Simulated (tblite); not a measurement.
**Run report: GePH₃Cl (charge −1), geometry relaxation**

GePH₃Cl, charge −1, SMILES [PH2][GeH-][Cl], computed with GFN2-xTB geometry optimisation, gas phase (tblite 0.8.0).

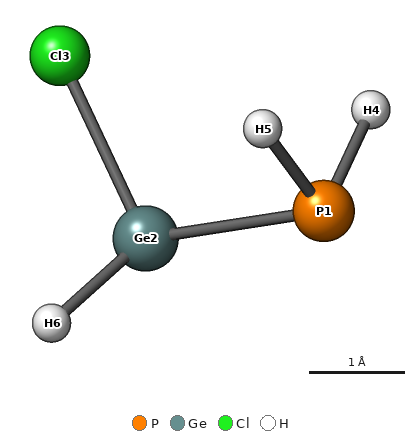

Figure 1. The starting structure (ball-and-stick view, seen at a tilt; atoms are numbered from 1 in the order of the input). Sticks mark near contacts. Bond lengths as drawn: Cl–Ge 2.17 Å, Ge–H 1.55 Å, Ge–P 2.29 Å and H–P 1.45 Å.

The input:
```
{"job": {"xc": "GFN2-xTB", "basis": "xTB", "kind": "relax"}, "charge": -1, "multiplicity": 1}
P     -2.053400    -2.740600     0.044900
Ge    -1.853700    -0.460000    -0.055200
Cl     0.131400     0.040900    -0.779800
H     -1.521200    -2.929900    -1.295900
H     -0.785500    -2.927400     0.718700
H     -2.042500     0.127300     1.371800
```

The first line tells a small driver script what to run in tblite; the rest is the geometry in Å.

Command:
```bash
OMP_NUM_THREADS=1 python <driver script> task.json out
```

Output:
```
step      E/eV     max force
  0    -293.58789    4.139
  1    -293.96421    3.174
  2    -294.42467    1.404
  3    -294.47094    0.737
  4    -294.49622    0.332
  5    -294.50400    0.314
  6    -294.51749    0.445
  7    -294.53031    0.489
  8    -294.54079    0.315
  9    -294.54624    0.221
 10    -294.55088    0.286
 11    -294.55783    0.308
 12    -294.56365    0.289
 13    -294.56685    0.137
 14    -294.56803    0.126
 15    -294.56916    0.138
 16    -294.57131    0.186
 17    -294.57405    0.225
 18    -294.57648    0.179
 19    -294.57787    0.091
 20    -294.57858    0.079
 21    -294.57934    0.119
 22    -294.58028    0.117
 23    -294.58091    0.085
 24    -294.58120    0.054
 25    -294.58141    0.059
 26    -294.58173    0.089
 27    -294.58218    0.104
 28    -294.58264    0.078
 29    -294.58291    0.040
 30    -294.58301    0.032
 31    -294.58308    0.039
 32    -294.58320    0.055
 33    -294.58335    0.064
 34    -294.58353    0.063
 35    -294.58380    0.067
 36    -294.58427    0.090
 37    -294.58507    0.129
 38    -294.58617    0.145
 39    -294.58720    0.099
 40    -294.58759    0.031
 41    -294.58767    0.025
 42    -294.58771    0.026
 43    -294.58777    0.027
 44    -294.58786    0.033
 45    -294.58800    0.039
 46    -294.58820    0.052
 47    -294.58838    0.045
 48    -294.58852    0.043
 49    -294.58860    0.014
 50    -294.58863    0.015
 51    -294.58864    0.013
 52    -294.58866    0.010
 53    -294.58869    0.016
 54    -294.58873    0.018
 55    -294.58876    0.014
 56    -294.58877    0.005
 57    -294.58877    0.001
```

Trajectory as extended XYZ (Å, eV, eV/Å), 12 frames, from step=0 to step=57:
```
6
Properties=species:S:1:pos:R:3:forces:R:3 step=0 energy=-293.58789
P    -2.0534   -2.7406    0.0449    1.4510  -1.5590   0.5650
Ge   -1.8537   -0.4600   -0.0552   -2.6680   1.5110  -2.7810
Cl    0.1314    0.0409   -0.7798    1.5780   0.0880   0.2180
H    -1.5212   -2.9299   -1.2959   -0.1990   0.3390   1.1040
H    -0.7855   -2.9274    0.7187   -0.8420  -0.1760  -0.7580
H    -2.0425    0.1273    1.3718    0.6790  -0.2030   1.6520
6
Properties=species:S:1:pos:R:3:forces:R:3 step=5 energy=-294.50400
P    -2.0292   -2.8119    0.0754    0.1480   0.2510   0.1180
Ge   -2.0408   -0.3527   -0.2629    0.0840   0.0160  -0.0410
Cl    0.2210    0.0395   -0.7453   -0.2320  -0.0760   0.1610
H    -1.5140   -2.9153   -1.2057    0.0550  -0.0800   0.1330
H    -0.7833   -2.9411    0.6671   -0.1640   0.0800  -0.2210
H    -1.9786    0.0919    1.4760    0.1100  -0.1910  -0.1500
6
Properties=species:S:1:pos:R:3:forces:R:3 step=10 energy=-294.55088
P    -2.0246   -2.7379    0.0918   -0.1500  -0.0140   0.0040
Ge   -2.0450   -0.3313   -0.2873   -0.1650   0.0910   0.0630
Cl    0.1665    0.0158   -0.6883    0.1390   0.0100   0.0390
H    -1.5023   -2.9418   -1.1610   -0.0750  -0.0450  -0.1550
H    -0.7847   -2.9145    0.6229    0.2070   0.0790   0.1810
H    -1.9347    0.0201    1.4265    0.0430  -0.1210  -0.1320
6
Properties=species:S:1:pos:R:3:forces:R:3 step=15 energy=-294.56916
P    -2.0223   -2.7167    0.0978    0.0640  -0.0400  -0.0420
Ge   -2.0724   -0.3094   -0.2852    0.0920  -0.0720  -0.0280
Cl    0.1725    0.0107   -0.6568    0.0030   0.0320   0.0030
H    -1.5263   -2.9618   -1.1696   -0.0780   0.0040   0.0680
H    -0.7672   -2.8744    0.6378   -0.0660   0.1170  -0.0310
H    -1.9093   -0.0380    1.3806   -0.0150  -0.0410   0.0290
6
Properties=species:S:1:pos:R:3:forces:R:3 step=20 energy=-294.57858
P    -2.0283   -2.7206    0.1048   -0.0660   0.0100   0.0390
Ge   -2.0513   -0.3297   -0.3043   -0.0300   0.0250   0.0520
Cl    0.1882    0.0260   -0.6361    0.0680   0.0000  -0.0170
H    -1.5663   -2.9787   -1.1669    0.0420  -0.0580   0.0000
H    -0.7665   -2.7898    0.6346    0.0270   0.0170  -0.0720
H    -1.9008   -0.0969    1.3725   -0.0410   0.0060  -0.0010
6
Properties=species:S:1:pos:R:3:forces:R:3 step=25 energy=-294.58141
P    -2.0374   -2.7203    0.1106    0.0430   0.0110  -0.0390
Ge   -2.0486   -0.3287   -0.3000    0.0210   0.0230  -0.0100
Cl    0.2078    0.0297   -0.6337   -0.0210  -0.0180   0.0110
H    -1.5723   -2.9997   -1.1585   -0.0400  -0.0300   0.0100
H    -0.7636   -2.7588    0.6120    0.0180   0.0000   0.0060
H    -1.9108   -0.1118    1.3741   -0.0220   0.0140   0.0230
6
Properties=species:S:1:pos:R:3:forces:R:3 step=31 energy=-294.58308
P    -2.0295   -2.7088    0.1089    0.0050   0.0050   0.0380
Ge   -2.0424   -0.3160   -0.3020   -0.0060  -0.0190  -0.0080
Cl    0.2121    0.0221   -0.6247    0.0100   0.0030   0.0150
H    -1.5887   -3.0303   -1.1573   -0.0090   0.0070  -0.0210
H    -0.7496   -2.7421    0.5964    0.0060  -0.0080  -0.0160
H    -1.9268   -0.1145    1.3833   -0.0050   0.0120  -0.0080
6
Properties=species:S:1:pos:R:3:forces:R:3 step=36 energy=-294.58427
P    -2.0177   -2.7041    0.1238   -0.0130  -0.0760  -0.0460
Ge   -2.0403   -0.3270   -0.3097    0.0440   0.0580   0.0180
Cl    0.2244    0.0203   -0.6031   -0.0300   0.0000   0.0130
H    -1.6197   -3.0388   -1.1592   -0.0250   0.0280   0.0750
H    -0.7249   -2.7401    0.5719    0.0360  -0.0080  -0.0140
H    -1.9466   -0.0999    1.3808   -0.0110  -0.0020  -0.0460
6
Properties=species:S:1:pos:R:3:forces:R:3 step=41 energy=-294.58767
P    -1.9834   -2.7088    0.1680    0.0150   0.0030  -0.0010
Ge   -2.0213   -0.3377   -0.3250    0.0000  -0.0060  -0.0030
Cl    0.2448    0.0137   -0.5300    0.0030   0.0240   0.0070
H    -1.7108   -3.0547   -1.1408   -0.0050  -0.0180   0.0000
H    -0.6495   -2.7431    0.4834   -0.0220  -0.0090  -0.0030
H    -2.0048   -0.0592    1.3490    0.0100   0.0060   0.0010
6
Properties=species:S:1:pos:R:3:forces:R:3 step=46 energy=-294.58820
P    -1.9655   -2.7097    0.1876   -0.0490  -0.0040  -0.0180
Ge   -2.0090   -0.3456   -0.3349    0.0070   0.0120   0.0010
Cl    0.2583    0.0298   -0.4882   -0.0030   0.0190  -0.0010
H    -1.7611   -3.0798   -1.1278   -0.0050  -0.0080   0.0070
H    -0.6205   -2.7458    0.4339    0.0460  -0.0150   0.0160
H    -2.0273   -0.0386    1.3339    0.0040  -0.0040  -0.0050
6
Properties=species:S:1:pos:R:3:forces:R:3 step=51 energy=-294.58864
P    -1.9717   -2.7113    0.1826    0.0060   0.0060   0.0060
Ge   -2.0081   -0.3424   -0.3352    0.0040   0.0020  -0.0020
Cl    0.2552    0.0480   -0.4897    0.0040   0.0040  -0.0060
H    -1.7577   -3.0874   -1.1293   -0.0020   0.0040   0.0020
H    -0.6271   -2.7575    0.4436   -0.0050  -0.0070   0.0000
H    -2.0155   -0.0391    1.3326   -0.0080  -0.0100   0.0000
6
Properties=species:S:1:pos:R:3:forces:R:3 step=57 energy=-294.58877
P    -1.9679   -2.7082    0.1879    0.0000   0.0000  -0.0010
Ge   -2.0028   -0.3422   -0.3385    0.0000   0.0000   0.0000
Cl    0.2602    0.0568   -0.4849    0.0000   0.0000   0.0000
H    -1.7696   -3.0906   -1.1247    0.0000   0.0000   0.0000
H    -0.6213   -2.7650    0.4358    0.0000   0.0000   0.0000
H    -2.0236   -0.0404    1.3290    0.0000   0.0000   0.0000
```

Results in brief:

- outcome: converged
- total energy: −294.5888 eV
- hardware: 1 CPU thread, shared host
- peak memory: 0.18 GiB

The GFN2-xTB geometry optimisation behind this (6 atoms in its input) took 0.38 s of wall time on one thread of Arm Neoverse N1. The machine was shared with other jobs, which can slow a run.
